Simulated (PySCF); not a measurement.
CH₆AsNSi₂: NMR shielding calculation

System: CH₆AsNSi₂, SMILES N#C[SiH2][AsH][SiH3].
Method: GIAO BLYP/pcSseg-0 NMR shielding, non-relativistic, gas phase (PySCF 2.14.0).

The geometry comes from this level: GFN2-xTB. It belongs to a series of runs on one base structure; here: BLYP/pcSseg-0; damp 0.2. Figures and captions count atoms from 1; the log counts them from 0 in places.

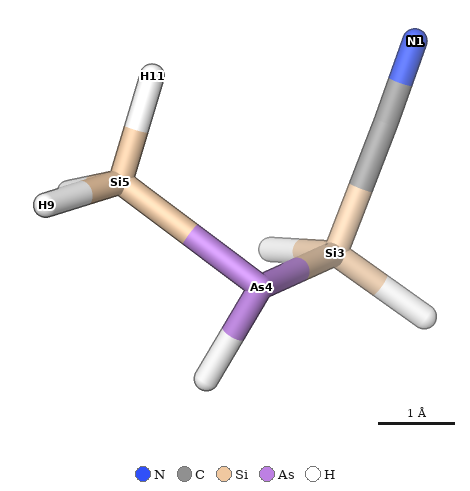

**Figure 1.** The input geometry (stick view, seen at a tilt; atoms are numbered from 1 in the order of the input).

**Input**
```
{"job": {"kind": "nmr", "xc": "BLYP", "basis": "pcSseg-0", "pop": true, "scf": {"damp": 0.2}}, "charge": 0, "multiplicity": 1}
N     -2.035166     2.491656     0.058696
C     -1.879393     1.356721     0.027731
Si    -1.523355    -0.475573    -0.081655
As     0.386937    -0.634708    -1.395224
Si     1.896470     0.183228     0.181714
H     -1.459989    -0.913079     1.322913
H     -2.721520    -1.058713    -0.705684
H      0.604781    -2.073358    -0.994122
H      3.266784    -0.087680    -0.270519
H      1.747857    -0.418290     1.515549
H      1.722018     1.632466     0.314638
```

The first line tells a small driver script what to run in PySCF; the rest is the geometry in Å.

Launched with:
```bash
OMP_NUM_THREADS=1 python <driver script> task.json out
```

**What the program printed**
```
damping 0.20 in the first 6 cycles
final grid: 91360 points
cycle   1  E = -2907.8754852840  dE = -1.022e+00  |g| = 4.105e-01  |ddm| = 3.663e+00
cycle   2  E = -2907.7908234857  dE =  8.466e-02  |g| = 7.296e-01  |ddm| = 1.441e+00
cycle   3  E = -2907.2869588172  dE =  5.039e-01  |g| = 1.656e+00  |ddm| = 2.077e+00
cycle   4  E = -2903.0798413082  dE =  4.207e+00  |g| = 3.044e+00  |ddm| = 8.987e+00
cycle   5  E = -2896.4542975960  dE =  6.626e+00  |g| = 5.073e+00  |ddm| = 1.637e+01
cycle   6  E = -2886.8667269773  dE =  9.588e+00  |g| = 4.978e+00  |ddm| = 2.045e+01
cycle   7  E = -2827.3050229169  dE =  5.956e+01  |g| = 7.821e+00  |ddm| = 3.173e+01
cycle   8  E = -2900.8389200675  dE = -7.353e+01  |g| = 3.426e+00  |ddm| = 2.836e+01
cycle   9  E = -2901.1536619527  dE = -3.147e-01  |g| = 3.441e+00  |ddm| = 1.725e+01
cycle  10  E = -2899.5933404343  dE =  1.560e+00  |g| = 3.749e+00  |ddm| = 1.631e+01
cycle  11  E = -2907.7601291778  dE = -8.167e+00  |g| = 7.712e-01  |ddm| = 1.037e+01
cycle  12  E = -2907.5787840335  dE =  1.813e-01  |g| = 9.726e-01  |ddm| = 2.082e+00
cycle  13  E = -2907.6953631511  dE = -1.166e-01  |g| = 8.275e-01  |ddm| = 8.536e-01
cycle  14  E = -2907.7314691698  dE = -3.611e-02  |g| = 6.592e-01  |ddm| = 7.025e-01
cycle  15  E = -2907.8796489133  dE = -1.482e-01  |g| = 3.790e-01  |ddm| = 1.456e+00
cycle  16  E = -2907.9150236490  dE = -3.537e-02  |g| = 1.161e-01  |ddm| = 5.890e-01
cycle  17  E = -2907.9219767184  dE = -6.953e-03  |g| = 2.747e-02  |ddm| = 3.755e-01
cycle  18  E = -2907.9222365830  dE = -2.599e-04  |g| = 5.298e-03  |ddm| = 5.434e-02
cycle  19  E = -2907.9222483408  dE = -1.176e-05  |g| = 1.424e-03  |ddm| = 1.634e-02
cycle  20  E = -2907.9222493605  dE = -1.020e-06  |g| = 2.299e-04  |ddm| = 4.133e-03
cycle  21  E = -2907.9222493837  dE = -2.323e-08  |g| = 4.879e-05  |ddm| = 6.559e-04
cycle  22  E = -2907.9222493842  dE = -5.198e-10  |g| = 3.307e-05  |ddm| = 1.295e-04
cycle  23  E = -2907.9222493846  dE = -3.442e-10  |g| = 1.915e-06  |ddm| = 6.257e-05
converged SCF energy = -2907.9222493846

GIAO shielding tensors (ppm)
atom      isotropic    diamagn.    paramagn.     s11        s22        s33       span
  0 N     -102.043     323.434    -425.477   -302.185   -296.179    292.235    594.421
  1 C       64.323     282.483    -218.160    -51.398    -43.937    288.305    339.703
  2 Si     425.651     878.651    -453.000    390.366    406.058    480.529     90.163
  3 As    2086.266    2870.509    -784.243   1959.890   2009.036   2289.872    329.982
  4 Si     438.737     880.266    -441.529    388.492    428.218    499.501    111.009
  5 H       28.625      28.193       0.432     24.676     26.737     34.461      9.785
  6 H       28.525      28.159       0.365     24.119     26.360     35.094     10.975
  7 H       32.122      30.117       2.005     24.535     25.928     45.904     21.369
  8 H       29.433      29.905      -0.472     25.250     26.813     36.236     10.986
  9 H       29.509      29.801      -0.293     25.407     27.364     35.756     10.349
 10 H       29.398      30.497      -1.099     25.415     27.569     35.209      9.794
```

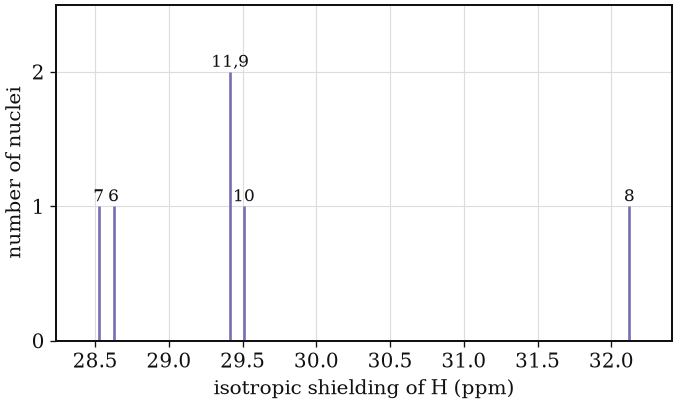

**Figure 2.** Isotropic shieldings of the hydrogen nuclei in this fixed geometry, labelled by atom number; shielding grows to the right, so chemical shift grows to the left. The least shielded is H7 (28.5 ppm), the most shielded H8 (32.1 ppm).

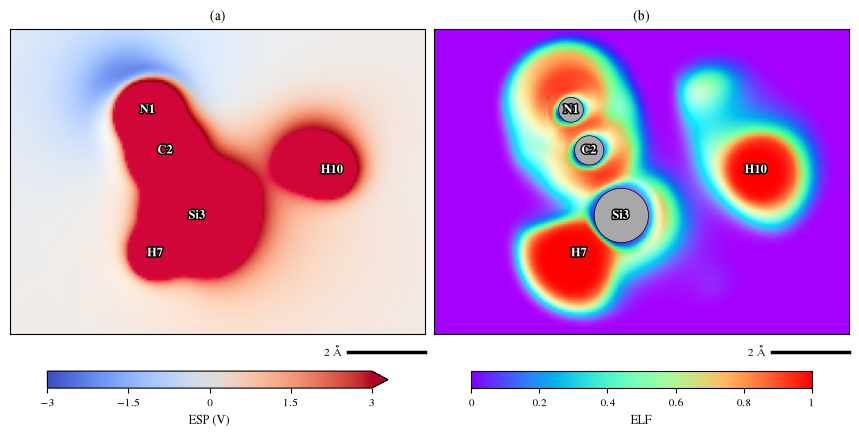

**Figure 3.** (a) electrostatic potential; (b) electron localisation function on the plane of atoms C2, Si3 and H7. Grey discs, where drawn, cover atomic cores. C–N (1.15 Å): the ELF peaks at about 0.90 between the atoms; a multiple bond by its length, whose ELF region spreads away from the axis. C–Si (1.87 Å): the ELF peaks at about 0.95 between the atoms (a covalent bond). Si–H (1.47 Å): the ELF climbs to about 1 towards the hydrogen, as it does in any bond to H.

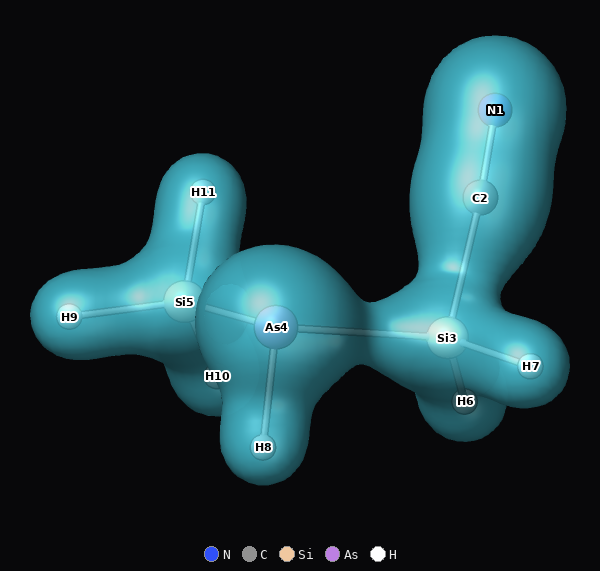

**Figure 4.** Isosurface of the total electron density at 0.4 e/Å³ (cyan), seen at a tilt. At this value the surface is in one piece. On the grid the lowest density along these lines, outside the cores, is 3.3 e/Å³ (C–N, 1.15 Å), 0.63 e/Å³ (C–Si, 1.87 Å), 0.5 e/Å³ (Si–As, 2.32 Å) and 0.74 e/Å³ (Si–H, 1.47 Å).

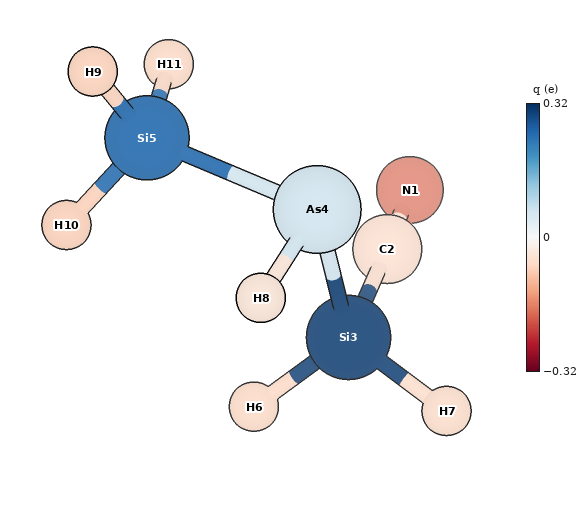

**Figure 5.** Hirshfeld charges, as the colour of each atom (ball-and-stick view, seen at a tilt; atoms are numbered from 1 in the order of the input). By element: N −0.18, C −0.06, Si +0.25 to +0.31, As +0.06 and H −0.08 to −0.04 e.

**Key numbers**

```json
{"quantity": "outcome", "value": "converged"}
{"quantity": "total energy", "value": "−2907.922249 hartree"}
{"quantity": "HOMO", "value": "−6.72 eV"}
{"quantity": "LUMO", "value": "−1.48 eV"}
{"quantity": "dipole moment", "value": "3.97 D"}
{"quantity": "isotropic shielding, N", "value": "−102.0 ppm"}
{"quantity": "isotropic shielding, C", "value": "64.3 ppm"}
{"quantity": "isotropic shielding, Si", "value": "425.7 to 438.7 ppm"}
{"quantity": "isotropic shielding, As", "value": "2086.3 ppm"}
{"quantity": "isotropic shielding, H", "value": "28.5 to 32.1 ppm"}
{"quantity": "hardware", "value": "1 CPU thread, shared host"}
{"quantity": "wall time", "value": "16 s"}
{"quantity": "peak memory", "value": "0.67 GiB"}
```

**Notes**

Settings chosen away from the usual ones: BLYP/pcSseg-0; damp 0.2. Spin–orbit coupling is left out, which matters for the heavy atoms.

Hardware used: one thread of Arm Neoverse V2. The machine was shared with other jobs.
